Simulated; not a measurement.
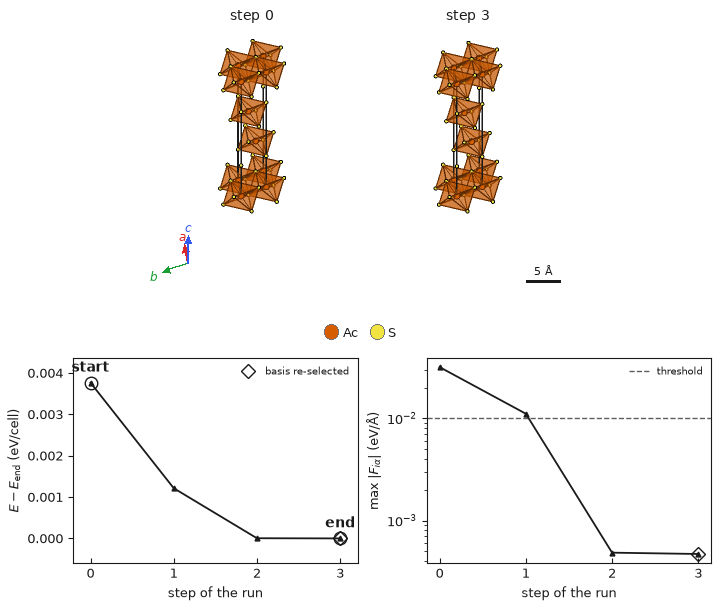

First and last geometry of a relaxation of crystalline AcS₂ (built on the CdCl2 type) (coarse preliminary run), with the history of the run. A polyhedral model of the conventional cell (3 times the calculation's cell), seen from a free direction. Lengths and directions refer to the drawn axes.

Case: volume 40.720 Å^3/atom.

These are results of DFT PBE, scalar-relativistic, plane waves, PAW, not measurements. (plane-wave cutoff 600 eV; k-point mesh 6 × 6 × 6; occupations gaussian; smearing width 0.05 eV; no spin polarisation; cell relaxed at fixed volume; force threshold 0.01 eV/Å; at most 40 steps)

### Did the run converge, and what did it change?

It converged. After 2 accepted moves (3 points after the start) the energy has fallen by 3.8 meV per cell of the calculation. The largest force component goes from 0.032 to 0.00047 eV/Å. Pressure: −0.25 GPa at the start and −0.83 GPa at the end. The SCF was repeated once at an unchanged geometry on a basis and grid sized afresh for the cell, which shifted the energy by less than 0.05 meV per cell of the calculation at most. The largest moves relative to the cell, 0.008 Å, are those of S atoms. Ac stays in place. The drawn cell changes at constant volume: a = b 4.611 → 4.655 Å (+1.0 %), c 19.903 → 19.527 Å (−1.9 %). Near-neighbour distances that change, for instance: Ac–S 2.978 → 2.993 Å. The space group stays R-3m (No. 166). The run took of the order of 70 core-seconds on a shared host.
